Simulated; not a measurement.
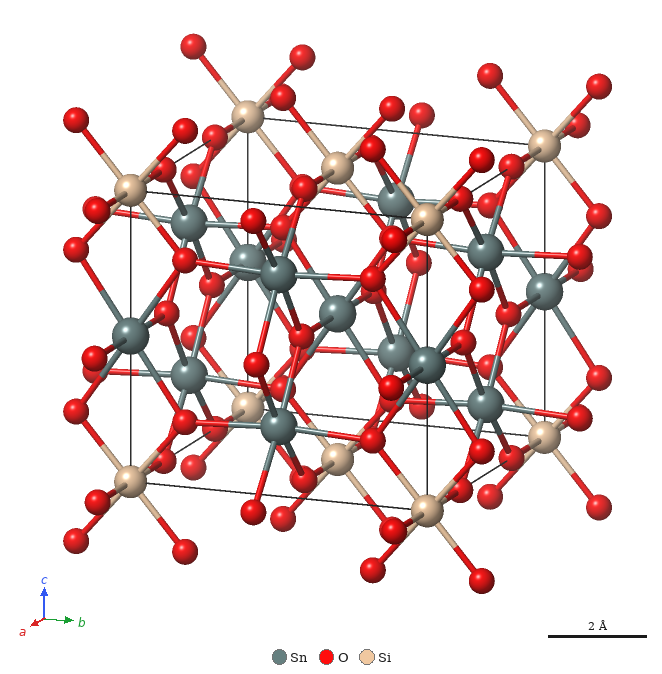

The figure gives a ball-and-stick picture of the atoms, viewed slightly off an axis. One conventional unit cell is framed, with atoms on its boundary repeated. Some neighbours outside the box are added.

SiSn₃O₈, space group Cmmm (No. 65), a = 6.514 Å, b = 6.529 Å, c = 6.155 Å, α = 90.00°, β = 90.00°, γ = 90.00°. Origin of the cell: a structure type filled with these elements by a generator (whether the compound takes this form wasn't checked). Earlier steps of the study, as a rule a relaxation of our own, may have changed the cell and positions, so they can lie some per cent off the listed ones. It was the input of a calculation with the program.

This one geometry was computed with an electronic-structure code (DFT, plane waves, PAW) at five levels of theory: HSE06, PBE with spin-orbit coupling, r2SCAN, PBE and PBE0. It was relaxed beforehand with r2SCAN.

### Which level gives the highest pressure at this volume, and what does that say about its equilibrium volume?

Highest: PBE with spin-orbit coupling (8.1 GPa) and PBE (8.2 GPa), which points to the largest equilibrium volume. Lowest, with the smallest volume: HSE06 (-1.6 GPa) and PBE0 (-1.7 GPa). Levels within 0.5 GPa of each other can't be told apart.

### How does the band gap change with the level of theory?

PBE: a gap of 1.43 eV, direct; PBE with spin-orbit coupling: a gap of 1.44 eV, direct; r2SCAN: a gap of 2.11 eV, direct; HSE06: a gap of 3.21 eV, direct; PBE0: a gap of 3.94 eV, direct.

### Collect the results in a table.

| level | cutoff (eV) | k-mesh of the run's cell | gap (eV) | pressure (GPa) |
| --- | --- | --- | --- | --- |
| HSE06 | 420 | 4×4×2 | 3.21 | -1.6 |
| PBE with spin-orbit coupling | 420 | 6×6×4 | 1.44 | 8.1 |
| r2SCAN | 500 | 6×6×4 | 2.11 | 0.0 |
| PBE | 420 | 6×6×4 | 1.43 | 8.2 |
| PBE0 | 420 | 4×4×2 | 3.94 | -1.7 |

Gaps are taken on the k-mesh, the band path or extra points of each run.

Run times: 5 timed runs behind this (inputs of 12 atoms) needed 4.5 to 38 s of wall time each (median 18 s), on one NVIDIA H100 GPU, with 2 threads of AMD EPYC 7R13 (Zen 3). For example: r2SCAN single point, 4.5 s; PBE band structure, 8.1 s; PBE0 single point, 35 s; HSE06 single point, 38 s. The times give a sense of scale, and aren't a controlled comparison. The hosts were shared with other jobs. The program was a development build.
